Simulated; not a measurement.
**Run report: TaSiNH6OF4, molecular dynamics (part 1 of 5)**

- system: TaSiNH6OF4
- method: RKS PBE/def2-SVP

It belongs to a series of runs on one base structure; here: dynamics from the highest image of the converged band. Figures and captions count atoms from 1; the log counts them from 0 in places.

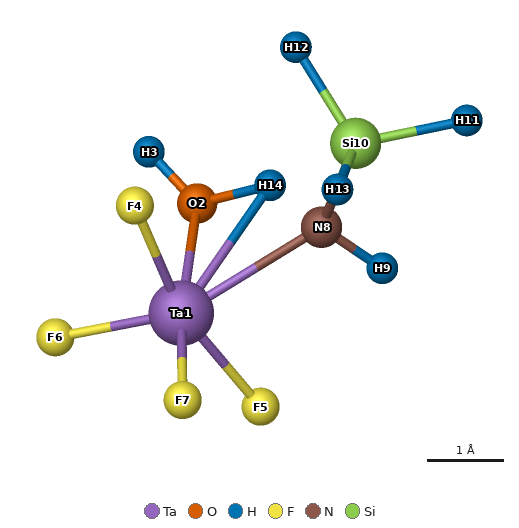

*The starting structure (ball-and-stick view, seen at a tilt; atoms are numbered from 1 in the order of the input). Sticks mark near contacts.*

## Input file
```yaml
crystal:
  periodic: [false, false, false]
  atoms:
    - { symbol: Ta, position_ang: [0.016568, -0.291837, 0.30681] }
    - { symbol: O, position_ang: [2.026632, 0.079719, -0.408479] }
    - { symbol: H, position_ang: [2.548077, 0.899714, -0.336216] }
    - { symbol: F, position_ang: [0.521707, 0.509004, 1.968116] }
    - { symbol: F, position_ang: [-0.271565, -1.479788, -1.146743] }
    - { symbol: F, position_ang: [-0.341219, 1.328951, -0.594223] }
    - { symbol: F, position_ang: [-1.629687, -0.792148, 1.076764] }
    - { symbol: "N", position_ang: [1.456062, -1.790299, 0.937262] }
    - { symbol: H, position_ang: [1.390519, -2.650562, 0.373142] }
    - { symbol: Si, position_ang: [1.907142, -2.114, 2.640112] }
    - { symbol: H, position_ang: [2.64475, -3.425003, 2.665313] }
    - { symbol: H, position_ang: [2.812206, -1.019513, 3.121711] }
    - { symbol: H, position_ang: [0.706707, -2.21203, 3.53717] }
    - { symbol: H, position_ang: [2.2157, -0.862811, 0.261561] }
basis:
  gaussian: { orbitals: def2-SVP }
hamiltonian:
  xc: pbe
md:
  timestep: 0.5
  n_steps: 200
  ensemble: nve
  temperature: 100.0
  initial_velocities: maxwell_boltzmann
  seed: 11474
```

Run on 4 threads of Arm Neoverse V2, 24 GiB of memory available, shared host.

Command:
```bash
dft run input.yaml --threads 4 --pin off --max-ram 5120MiB --backend cpu --events-out ev --progress --plain --runs-dir out
```

## The program's output
```
Engine: dft, aarch64-unknown-linux-gnu
Functional definition: PBE
  parameter kappa = 0.804
  parameter beta = 0.06672455060314922
  exchange = pbe_x(kappa = kappa, mu = beta*pi^2/3)
  correlation = pbe_c(beta = beta)
1755 factors; their error is unknown
mean field evaluation 1: about -23892.6800 eV, gradient 9.8e1 eV
mean field evaluation 2: about -23673.8506 eV, gradient 3.0e2 eV
mean field evaluation 4: about -23909.1572 eV, gradient 2.2e1 eV
mean field evaluation 8: about -23909.9779 eV, gradient 3.3e-1 eV
mean field evaluation 16: about -23909.8685 eV, gradient 2.2e-2 eV
mean field -23909.86847229 eV, -878.6714596656 hartree, gradient 1.1e-5 eV, S^2 0.000000; 0 other end points of the search recorded, 0 dependent functions left out
the calculation of the forces begins
reference -23909.86854197 eV, -878.6714622265 hartree; 42, 42 occupied and 122, 122 virtual orbitals, 1755 factors
md step     0: t =     0.00 fs  T =   100.0 K  F+E_penalty+E_count = -23909.86847229 eV  E_kin = 0.155112 eV  conserved = -23909.71336029 eV  (36 SCF iters)
these checks for a lower state are left out or cut short: starts, cluster_reference, orbital_swaps, neighbouring_geometries, increment
1755 factors; their error is unknown
mean field evaluation 32: about -23909.8664 eV, gradient 1.5e-5 eV
mean field -23909.86640747 eV, -878.6713837849 hartree, gradient 1.5e-5 eV, S^2 0.000000; 0 other end points of the search recorded, 0 dependent functions left out
the calculation of the forces begins
reference -23909.86647715 eV, -878.6713863457 hartree; 42, 42 occupied and 122, 122 virtual orbitals, 1755 factors
md step     1: t =     0.50 fs  T =    98.7 K  F+E_penalty+E_count = -23909.86640747 eV  E_kin = 0.153083 eV  conserved = -23909.71332477 eV  (34 SCF iters)
[... from here on the SCF iterations and repeated set-up lines of each step are left out, up to the last step ...]
md step     2: t =     1.00 fs  T =    95.1 K  F+E_penalty+E_count = -23909.86072851 eV  E_kin = 0.147509 eV  conserved = -23909.71321932 eV  (34 SCF iters)
md step     3: t =     1.50 fs  T =    90.3 K  F+E_penalty+E_count = -23909.85309904 eV  E_kin = 0.140015 eV  conserved = -23909.71308407 eV  (34 SCF iters)
md step     4: t =     2.00 fs  T =    85.5 K  F+E_penalty+E_count = -23909.84562434 eV  E_kin = 0.132647 eV  conserved = -23909.71297736 eV  (34 SCF iters)
md step     5: t =     2.50 fs  T =    81.9 K  F+E_penalty+E_count = -23909.83996165 eV  E_kin = 0.127017 eV  conserved = -23909.71294459 eV  (33 SCF iters)
md step     6: t =     3.00 fs  T =    79.7 K  F+E_penalty+E_count = -23909.83662904 eV  E_kin = 0.123636 eV  conserved = -23909.71299292 eV  (33 SCF iters)
md step     7: t =     3.50 fs  T =    78.5 K  F+E_penalty+E_count = -23909.83489164 eV  E_kin = 0.121803 eV  conserved = -23909.71308872 eV  (34 SCF iters)
md step     8: t =     4.00 fs  T =    77.4 K  F+E_penalty+E_count = -23909.83327306 eV  E_kin = 0.120095 eV  conserved = -23909.71317778 eV  (34 SCF iters)
md step     9: t =     4.50 fs  T =    75.5 K  F+E_penalty+E_count = -23909.83038078 eV  E_kin = 0.117165 eV  conserved = -23909.71321619 eV  (33 SCF iters)
md step    10: t =     5.00 fs  T =    72.5 K  F+E_penalty+E_count = -23909.82559179 eV  E_kin = 0.112403 eV  conserved = -23909.71318889 eV  (33 SCF iters)
md step    11: t =     5.50 fs  T =    68.5 K  F+E_penalty+E_count = -23909.81930043 eV  E_kin = 0.106189 eV  conserved = -23909.71311172 eV  (33 SCF iters)
md step    12: t =     6.00 fs  T =    64.3 K  F+E_penalty+E_count = -23909.81269074 eV  E_kin = 0.099672 eV  conserved = -23909.71301828 eV  (33 SCF iters)
md step    13: t =     6.50 fs  T =    60.8 K  F+E_penalty+E_count = -23909.80721131 eV  E_kin = 0.094265 eV  conserved = -23909.71294587 eV  (34 SCF iters)
md step    14: t =     7.00 fs  T =    58.7 K  F+E_penalty+E_count = -23909.80399508 eV  E_kin = 0.091075 eV  conserved = -23909.71292058 eV  (33 SCF iters)
md step    15: t =     7.50 fs  T =    58.3 K  F+E_penalty+E_count = -23909.80344658 eV  E_kin = 0.090497 eV  conserved = -23909.71294930 eV  (33 SCF iters)
md step    16: t =     8.00 fs  T =    59.4 K  F+E_penalty+E_count = -23909.80512255 eV  E_kin = 0.092101 eV  conserved = -23909.71302160 eV  (33 SCF iters)
md step    17: t =     8.50 fs  T =    61.1 K  F+E_penalty+E_count = -23909.80791001 eV  E_kin = 0.094799 eV  conserved = -23909.71311135 eV  (34 SCF iters)
md step    18: t =     9.00 fs  T =    62.7 K  F+E_penalty+E_count = -23909.81043632 eV  E_kin = 0.097249 eV  conserved = -23909.71318734 eV  (34 SCF iters)
md step    19: t =     9.50 fs  T =    63.4 K  F+E_penalty+E_count = -23909.81157338 eV  E_kin = 0.098354 eV  conserved = -23909.71321922 eV  (33 SCF iters)
md step    20: t =    10.00 fs  T =    63.0 K  F+E_penalty+E_count = -23909.81090102 eV  E_kin = 0.097710 eV  conserved = -23909.71319101 eV  (34 SCF iters)
md step    21: t =    10.50 fs  T =    61.8 K  F+E_penalty+E_count = -23909.80895642 eV  E_kin = 0.095849 eV  conserved = -23909.71310791 eV  (34 SCF iters)
md step    22: t =    11.00 fs  T =    60.7 K  F+E_penalty+E_count = -23909.80713386 eV  E_kin = 0.094132 eV  conserved = -23909.71300146 eV  (34 SCF iters)
md step    23: t =    11.50 fs  T =    60.8 K  F+E_penalty+E_count = -23909.80718047 eV  E_kin = 0.094260 eV  conserved = -23909.71292077 eV  (34 SCF iters)
md step    24: t =    12.00 fs  T =    62.9 K  F+E_penalty+E_count = -23909.81043880 eV  E_kin = 0.097532 eV  conserved = -23909.71290696 eV  (34 SCF iters)
md step    25: t =    12.50 fs  T =    67.2 K  F+E_penalty+E_count = -23909.81720503 eV  E_kin = 0.104235 eV  conserved = -23909.71296974 eV  (34 SCF iters)
md step    26: t =    13.00 fs  T =    73.2 K  F+E_penalty+E_count = -23909.82657749 eV  E_kin = 0.113497 eV  conserved = -23909.71308001 eV  (34 SCF iters)
md step    27: t =    13.50 fs  T =    79.8 K  F+E_penalty+E_count = -23909.83690664 eV  E_kin = 0.123722 eV  conserved = -23909.71318486 eV  (34 SCF iters)
md step    28: t =    14.00 fs  T =    86.0 K  F+E_penalty+E_count = -23909.84658463 eV  E_kin = 0.133342 eV  conserved = -23909.71324267 eV  (34 SCF iters)
md step    29: t =    14.50 fs  T =    91.2 K  F+E_penalty+E_count = -23909.85469356 eV  E_kin = 0.141451 eV  conserved = -23909.71324243 eV  (34 SCF iters)
md step    30: t =    15.00 fs  T =    95.4 K  F+E_penalty+E_count = -23909.86119030 eV  E_kin = 0.147986 eV  conserved = -23909.71320475 eV  (34 SCF iters)
md step    31: t =    15.50 fs  T =    98.9 K  F+E_penalty+E_count = -23909.86661661 eV  E_kin = 0.153454 eV  conserved = -23909.71316285 eV  (34 SCF iters)
md step    32: t =    16.00 fs  T =   102.2 K  F+E_penalty+E_count = -23909.87159900 eV  E_kin = 0.158455 eV  conserved = -23909.71314448 eV  (34 SCF iters)
md step    33: t =    16.50 fs  T =   105.3 K  F+E_penalty+E_count = -23909.87643746 eV  E_kin = 0.163281 eV  conserved = -23909.71315610 eV  (34 SCF iters)
md step    34: t =    17.00 fs  T =   108.2 K  F+E_penalty+E_count = -23909.88097541 eV  E_kin = 0.167786 eV  conserved = -23909.71318893 eV  (33 SCF iters)
md step    35: t =    17.50 fs  T =   110.6 K  F+E_penalty+E_count = -23909.88472377 eV  E_kin = 0.171498 eV  conserved = -23909.71322596 eV  (33 SCF iters)
md step    36: t =    18.00 fs  T =   112.1 K  F+E_penalty+E_count = -23909.88712036 eV  E_kin = 0.173870 eV  conserved = -23909.71325059 eV  (33 SCF iters)
md step    37: t =    18.50 fs  T =   112.5 K  F+E_penalty+E_count = -23909.88779307 eV  E_kin = 0.174542 eV  conserved = -23909.71325093 eV  (34 SCF iters)
md step    38: t =    19.00 fs  T =   111.9 K  F+E_penalty+E_count = -23909.88676023 eV  E_kin = 0.173541 eV  conserved = -23909.71321945 eV  (33 SCF iters)
md step    39: t =    19.50 fs  T =   110.5 K  F+E_penalty+E_count = -23909.88455291 eV  E_kin = 0.171398 eV  conserved = -23909.71315467 eV  (34 SCF iters)
md step    40: t =    20.00 fs  T =   109.1 K  F+E_penalty+E_count = -23909.88222857 eV  E_kin = 0.169163 eV  conserved = -23909.71306604 eV  (34 SCF iters)
md step    41: t =    20.50 fs  T =   108.5 K  F+E_penalty+E_count = -23909.88120201 eV  E_kin = 0.168222 eV  conserved = -23909.71297963 eV  (34 SCF iters)
md step    42: t =    21.00 fs  T =   109.5 K  F+E_penalty+E_count = -23909.88282653 eV  E_kin = 0.169892 eV  conserved = -23909.71293433 eV  (35 SCF iters)
md step    43: t =    21.50 fs  T =   112.7 K  F+E_penalty+E_count = -23909.88779364 eV  E_kin = 0.174829 eV  conserved = -23909.71296477 eV  (34 SCF iters)
md step    44: t =    22.00 fs  T =   117.7 K  F+E_penalty+E_count = -23909.89562266 eV  E_kin = 0.182547 eV  conserved = -23909.71307588 eV  (34 SCF iters)
md step    45: t =    22.50 fs  T =   123.4 K  F+E_penalty+E_count = -23909.90461209 eV  E_kin = 0.191382 eV  conserved = -23909.71322966 eV  (33 SCF iters)
md step    46: t =    23.00 fs  T =   128.3 K  F+E_penalty+E_count = -23909.91243793 eV  E_kin = 0.199082 eV  conserved = -23909.71335619 eV  (33 SCF iters)
md step    47: t =    23.50 fs  T =   131.4 K  F+E_penalty+E_count = -23909.91719902 eV  E_kin = 0.203803 eV  conserved = -23909.71339586 eV  (33 SCF iters)
md step    48: t =    24.00 fs  T =   132.2 K  F+E_penalty+E_count = -23909.91834285 eV  E_kin = 0.205016 eV  conserved = -23909.71332689 eV  (33 SCF iters)
md step    49: t =    24.50 fs  T =   131.4 K  F+E_penalty+E_count = -23909.91696321 eV  E_kin = 0.203778 eV  conserved = -23909.71318530 eV  (33 SCF iters)
md step    50: t =    25.00 fs  T =   130.4 K  F+E_penalty+E_count = -23909.91525526 eV  E_kin = 0.202213 eV  conserved = -23909.71304269 eV  (33 SCF iters)
md step    51: t =    25.50 fs  T =   130.5 K  F+E_penalty+E_count = -23909.91543193 eV  E_kin = 0.202466 eV  conserved = -23909.71296568 eV  (33 SCF iters)
md step    52: t =    26.00 fs  T =   132.6 K  F+E_penalty+E_count = -23909.91870227 eV  E_kin = 0.205720 eV  conserved = -23909.71298222 eV  (34 SCF iters)
md step    53: t =    26.50 fs  T =   136.5 K  F+E_penalty+E_count = -23909.92483718 eV  E_kin = 0.211765 eV  conserved = -23909.71307190 eV  (34 SCF iters)
md step    54: t =    27.00 fs  T =   141.4 K  F+E_penalty+E_count = -23909.93245715 eV  E_kin = 0.219270 eV  conserved = -23909.71318746 eV  (34 SCF iters)
md step    55: t =    27.50 fs  T =   146.0 K  F+E_penalty+E_count = -23909.93974259 eV  E_kin = 0.226458 eV  conserved = -23909.71328440 eV  (34 SCF iters)
md step    56: t =    28.00 fs  T =   149.4 K  F+E_penalty+E_count = -23909.94513325 eV  E_kin = 0.231796 eV  conserved = -23909.71333692 eV  (33 SCF iters)
md step    57: t =    28.50 fs  T =   151.1 K  F+E_penalty+E_count = -23909.94775928 eV  E_kin = 0.234422 eV  conserved = -23909.71333705 eV  (33 SCF iters)
md step    58: t =    29.00 fs  T =   151.1 K  F+E_penalty+E_count = -23909.94759484 eV  E_kin = 0.234308 eV  conserved = -23909.71328714 eV  (34 SCF iters)
md step    59: t =    29.50 fs  T =   149.7 K  F+E_penalty+E_count = -23909.94542999 eV  E_kin = 0.232233 eV  conserved = -23909.71319650 eV  (34 SCF iters)
md step    60: t =    30.00 fs  T =   148.0 K  F+E_penalty+E_count = -23909.94269952 eV  E_kin = 0.229613 eV  conserved = -23909.71308682 eV  (33 SCF iters)
md step    61: t =    30.50 fs  T =   147.1 K  F+E_penalty+E_count = -23909.94111450 eV  E_kin = 0.228118 eV  conserved = -23909.71299600 eV  (33 SCF iters)
md step    62: t =    31.00 fs  T =   147.7 K  F+E_penalty+E_count = -23909.94207215 eV  E_kin = 0.229107 eV  conserved = -23909.71296493 eV  (34 SCF iters)
md step    63: t =    31.50 fs  T =   150.2 K  F+E_penalty+E_count = -23909.94601915 eV  E_kin = 0.233000 eV  conserved = -23909.71301940 eV  (34 SCF iters)
md step    64: t =    32.00 fs  T =   154.1 K  F+E_penalty+E_count = -23909.95209596 eV  E_kin = 0.238952 eV  conserved = -23909.71314363 eV  (33 SCF iters)
md step    65: t =    32.50 fs  T =   158.0 K  F+E_penalty+E_count = -23909.95839261 eV  E_kin = 0.245110 eV  conserved = -23909.71328219 eV  (34 SCF iters)
md step    66: t =    33.00 fs  T =   160.8 K  F+E_penalty+E_count = -23909.96280964 eV  E_kin = 0.249447 eV  conserved = -23909.71336294 eV  (33 SCF iters)
md step    67: t =    33.50 fs  T =   161.7 K  F+E_penalty+E_count = -23909.96415128 eV  E_kin = 0.250815 eV  conserved = -23909.71333652 eV  (33 SCF iters)
md step    68: t =    34.00 fs  T =   161.0 K  F+E_penalty+E_count = -23909.96286563 eV  E_kin = 0.249659 eV  conserved = -23909.71320632 eV  (34 SCF iters)
md step    69: t =    34.50 fs  T =   159.8 K  F+E_penalty+E_count = -23909.96097574 eV  E_kin = 0.247942 eV  conserved = -23909.71303342 eV  (33 SCF iters)
md step    70: t =    35.00 fs  T =   160.0 K  F+E_penalty+E_count = -23909.96114115 eV  E_kin = 0.248234 eV  conserved = -23909.71290707 eV  (34 SCF iters)
md step    71: t =    35.50 fs  T =   162.7 K  F+E_penalty+E_count = -23909.96530040 eV  E_kin = 0.252406 eV  conserved = -23909.71289465 eV  (34 SCF iters)
md step    72: t =    36.00 fs  T =   168.0 K  F+E_penalty+E_count = -23909.97365238 eV  E_kin = 0.260650 eV  conserved = -23909.71300229 eV  (33 SCF iters)
md step    73: t =    36.50 fs  T =   175.0 K  F+E_penalty+E_count = -23909.98455451 eV  E_kin = 0.271377 eV  conserved = -23909.71317715 eV  (34 SCF iters)
md step    74: t =    37.00 fs  T =   181.8 K  F+E_penalty+E_count = -23909.99531081 eV  E_kin = 0.281965 eV  conserved = -23909.71334550 eV  (33 SCF iters)
md step    75: t =    37.50 fs  T =   186.9 K  F+E_penalty+E_count = -23910.00329869 eV  E_kin = 0.289847 eV  conserved = -23909.71345210 eV  (33 SCF iters)
md step    76: t =    38.00 fs  T =   189.1 K  F+E_penalty+E_count = -23910.00684494 eV  E_kin = 0.293370 eV  conserved = -23909.71347477 eV  (34 SCF iters)
md step    77: t =    38.50 fs  T =   188.4 K  F+E_penalty+E_count = -23910.00560522 eV  E_kin = 0.292188 eV  conserved = -23909.71341739 eV  (34 SCF iters)
md step    78: t =    39.00 fs  T =   185.2 K  F+E_penalty+E_count = -23910.00052149 eV  E_kin = 0.287223 eV  conserved = -23909.71329899 eV  (34 SCF iters)
md step    79: t =    39.50 fs  T =   180.7 K  F+E_penalty+E_count = -23909.99350722 eV  E_kin = 0.280354 eV  conserved = -23909.71315326 eV  (34 SCF iters)
md step    80: t =    40.00 fs  T =   176.6 K  F+E_penalty+E_count = -23909.98690511 eV  E_kin = 0.273881 eV  conserved = -23909.71302433 eV  (34 SCF iters)
md step    81: t =    40.50 fs  T =   173.9 K  F+E_penalty+E_count = -23909.98275394 eV  E_kin = 0.269790 eV  conserved = -23909.71296422 eV  (34 SCF iters)
md step    82: t =    41.00 fs  T =   173.4 K  F+E_penalty+E_count = -23909.98199437 eV  E_kin = 0.268989 eV  conserved = -23909.71300494 eV  (34 SCF iters)
md step    83: t =    41.50 fs  T =   174.6 K  F+E_penalty+E_count = -23909.98398795 eV  E_kin = 0.270852 eV  conserved = -23909.71313615 eV  (34 SCF iters)
md step    84: t =    42.00 fs  T =   176.3 K  F+E_penalty+E_count = -23909.98671606 eV  E_kin = 0.273420 eV  conserved = -23909.71329579 eV  (35 SCF iters)
md step    85: t =    42.50 fs  T =   176.9 K  F+E_penalty+E_count = -23909.98775273 eV  E_kin = 0.274358 eV  conserved = -23909.71339501 eV  (33 SCF iters)
md step    86: t =    43.00 fs  T =   175.5 K  F+E_penalty+E_count = -23909.98561385 eV  E_kin = 0.272246 eV  conserved = -23909.71336793 eV  (33 SCF iters)
md step    87: t =    43.50 fs  T =   172.5 K  F+E_penalty+E_count = -23909.98074321 eV  E_kin = 0.267527 eV  conserved = -23909.71321640 eV  (33 SCF iters)
md step    88: t =    44.00 fs  T =   169.2 K  F+E_penalty+E_count = -23909.97547612 eV  E_kin = 0.262460 eV  conserved = -23909.71301622 eV  (33 SCF iters)
md step    89: t =    44.50 fs  T =   167.6 K  F+E_penalty+E_count = -23909.97287663 eV  E_kin = 0.260000 eV  conserved = -23909.71287698 eV  (33 SCF iters)
md step    90: t =    45.00 fs  T =   169.0 K  F+E_penalty+E_count = -23909.97507642 eV  E_kin = 0.262204 eV  conserved = -23909.71287208 eV  (33 SCF iters)
md step    91: t =    45.50 fs  T =   173.5 K  F+E_penalty+E_count = -23909.98215385 eV  E_kin = 0.269158 eV  conserved = -23909.71299544 eV  (33 SCF iters)
md step    92: t =    46.00 fs  T =   179.9 K  F+E_penalty+E_count = -23909.99221391 eV  E_kin = 0.279040 eV  conserved = -23909.71317372 eV  (33 SCF iters)
md step    93: t =    46.50 fs  T =   186.4 K  F+E_penalty+E_count = -23910.00247014 eV  E_kin = 0.289145 eV  conserved = -23909.71332477 eV  (33 SCF iters)
md step    94: t =    47.00 fs  T =   191.5 K  F+E_penalty+E_count = -23910.01051022 eV  E_kin = 0.297110 eV  conserved = -23909.71340024 eV  (33 SCF iters)
md step    95: t =    47.50 fs  T =   194.5 K  F+E_penalty+E_count = -23910.01507387 eV  E_kin = 0.301679 eV  conserved = -23909.71339468 eV  (33 SCF iters)
md step    96: t =    48.00 fs  T =   195.3 K  F+E_penalty+E_count = -23910.01619095 eV  E_kin = 0.302865 eV  conserved = -23909.71332637 eV  (33 SCF iters)
md step    97: t =    48.50 fs  T =   194.5 K  F+E_penalty+E_count = -23910.01491971 eV  E_kin = 0.301699 eV  conserved = -23909.71322108 eV  (33 SCF iters)
md step    98: t =    49.00 fs  T =   193.3 K  F+E_penalty+E_count = -23910.01293095 eV  E_kin = 0.299823 eV  conserved = -23909.71310793 eV  (33 SCF iters)
md step    99: t =    49.50 fs  T =   192.8 K  F+E_penalty+E_count = -23910.01201312 eV  E_kin = 0.298990 eV  conserved = -23909.71302349 eV  (33 SCF iters)
md step   100: t =    50.00 fs  T =   193.7 K  F+E_penalty+E_count = -23910.01347301 eV  E_kin = 0.300465 eV  conserved = -23909.71300800 eV  (33 SCF iters)
md step   101: t =    50.50 fs  T =   196.3 K  F+E_penalty+E_count = -23910.01751835 eV  E_kin = 0.304433 eV  conserved = -23909.71308494 eV  (32 SCF iters)
md step   102: t =    51.00 fs  T =   199.7 K  F+E_penalty+E_count = -23910.02293287 eV  E_kin = 0.309698 eV  conserved = -23909.71323487 eV  (33 SCF iters)
md step   103: t =    51.50 fs  T =   202.5 K  F+E_penalty+E_count = -23910.02741683 eV  E_kin = 0.314029 eV  conserved = -23909.71338777 eV  (33 SCF iters)
md step   104: t =    52.00 fs  T =   203.2 K  F+E_penalty+E_count = -23910.02867060 eV  E_kin = 0.315217 eV  conserved = -23909.71345407 eV  (33 SCF iters)
md step   105: t =    52.50 fs  T =   201.4 K  F+E_penalty+E_count = -23910.02573961 eV  E_kin = 0.312357 eV  conserved = -23909.71338255 eV  (33 SCF iters)
md step   106: t =    53.00 fs  T =   197.6 K  F+E_penalty+E_count = -23910.01975423 eV  E_kin = 0.306549 eV  conserved = -23909.71320564 eV  (34 SCF iters)
md step   107: t =    53.50 fs  T =   193.7 K  F+E_penalty+E_count = -23910.01341478 eV  E_kin = 0.300387 eV  conserved = -23909.71302796 eV  (33 SCF iters)
md step   108: t =    54.00 fs  T =   191.1 K  F+E_penalty+E_count = -23910.00942028 eV  E_kin = 0.296466 eV  conserved = -23909.71295429 eV  (33 SCF iters)
md step   109: t =    54.50 fs  T =   190.8 K  F+E_penalty+E_count = -23910.00890993 eV  E_kin = 0.295897 eV  conserved = -23909.71301323 eV  (33 SCF iters)
md step   110: t =    55.00 fs  T =   192.0 K  F+E_penalty+E_count = -23910.01102657 eV  E_kin = 0.297881 eV  conserved = -23909.71314566 eV  (34 SCF iters)
```

The PBE/def2-SVP dynamics run behind this (14 atoms in its input) needed 8.4 min (wall time) on 4 threads of Arm Neoverse V2. The machine was shared, so the time is rough. The program was a development build.
